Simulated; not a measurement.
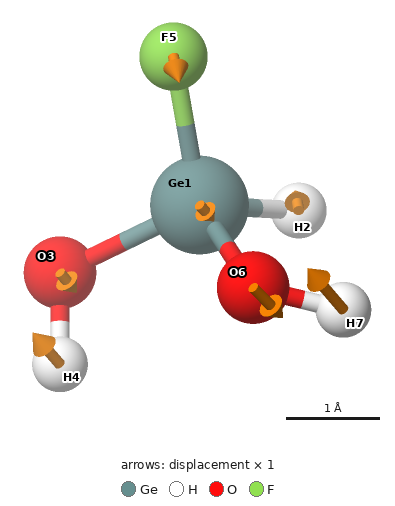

A relaxation of GeH3O2F. The starting structure is drawn; orange arrows show the displacements, at their true length. The two geometries are superimposed by the best rigid fit.

Style: ball-and-stick. Shown at a tilt.

The run prepares the start of a later molecular dynamics calculation, from a guessed geometry.

These are results of an electronic-structure code, RKS PBE/def2-SVP, not measurements.

Input
```yaml
crystal:
  periodic: [false, false, false]
  atoms:
    - { symbol: Ge, position_ang: [0.0, 0.0, 0.0] }
    - { symbol: H, position_ang: [0.0, 0.0, 1.55] }
    - { symbol: O, position_ang: [1.6691, 0.0, -0.5894] }
    - { symbol: H, position_ang: [1.9855, -0.9521, -0.7061] }
    - { symbol: F, position_ang: [-0.7913, 1.3709, -0.5594] }
    - { symbol: O, position_ang: [-0.8337, -1.4443, -0.5894] }
    - { symbol: H, position_ang: [-1.2883, -1.91, 0.183] }
basis:
  gaussian: { orbitals: def2-SVP }
hamiltonian:
  xc: pbe
relax:
  f_tol: 0.02
  max_steps: 40
output:
  orbitals: {}
```

Launched with:
```bash
dft run input.yaml --threads 1 --pin off --max-ram 2048MiB --backend cpu --events-out ev --progress --plain --runs-dir out
```

> What did the optimiser do to the structure, and how much energy did it gain?

The largest move after the best rigid fit is that of H7, 0.79 Å. By element the largest moves are H 0.79 Å, O 0.59 Å, F 0.38 Å, Ge 0.31 Å. Among the contacts that change: Ge1–F5 1.679 → 1.760 Å, O3–H4 1.010 → 0.977 Å, Ge1–O6 1.769 → 1.784 Å, Ge1–H2 1.550 → 1.536 Å. Among the angles between lasting bonds that change: H2–Ge1–O6 109.5° → 116.3°, F5–Ge1–O6 109.5° → 104.2°. Among other motions, groups turn about Ge1–O6 by about 95°, Ge1–O3 by about 75°. Over 12 accepted moves (15 points after the start) the energy falls by 0.302 eV. Largest force component: 1.8 eV/Å at the start, 0.014 eV/Å at the end. The line search rejected the trial steps at points 6, 10, 13 of the run, counted from 0.

Run time: the PBE/def2-SVP relaxation behind this (7 atoms in its input) took 40 s of wall time on one thread of Arm Neoverse V1, with a peak memory of 0.12 GiB. The host was shared, so the time is rough. The program was a development build.
